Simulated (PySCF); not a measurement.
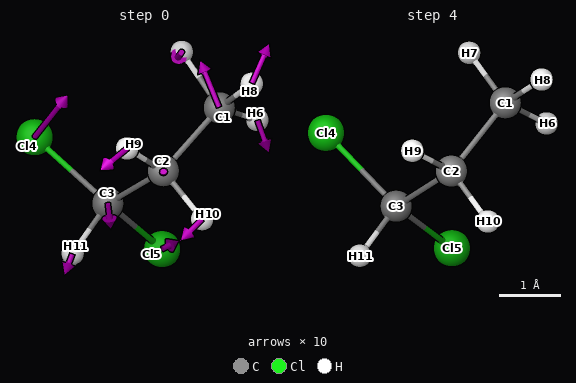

The structure of C3H6Cl2 before (left) and after (right) a relaxation, at one scale. The purple arrows give the displacements, magnified 10 times.

A ball-and-stick model, seen from a free direction.

The start comes from MMFF94s. Its atoms were then displaced at random by about 0.03 Å.

All numbers below come from PySCF, PBE0-D3(BJ)/def2-SVP geometry optimisation, gas phase. 

Question: Describe what moved and what it gained.

Answer: The energy falls by 43.3 kJ/mol in 4 geometry steps. The atom that moves furthest after the best rigid fit is Cl4 (0.12 Å). By element the largest moves are Cl 0.12 Å, C 0.09 Å, H 0.08 Å. Among the contacts that change: C1–H6 1.029 → 1.099 Å, C1–H7 1.169 → 1.100 Å, C2–H9 1.047 → 1.103 Å, C1–C2 1.477 → 1.517 Å. Bond angles that change, for instance: C2–C1–H6 119.5° → 111.0°, C2–C3–Cl4 118.1° → 111.5°, H7–C1–H8 102.1° → 108.2°. Cost: 20 s on 1 thread of Arm Neoverse V1 (shared host).
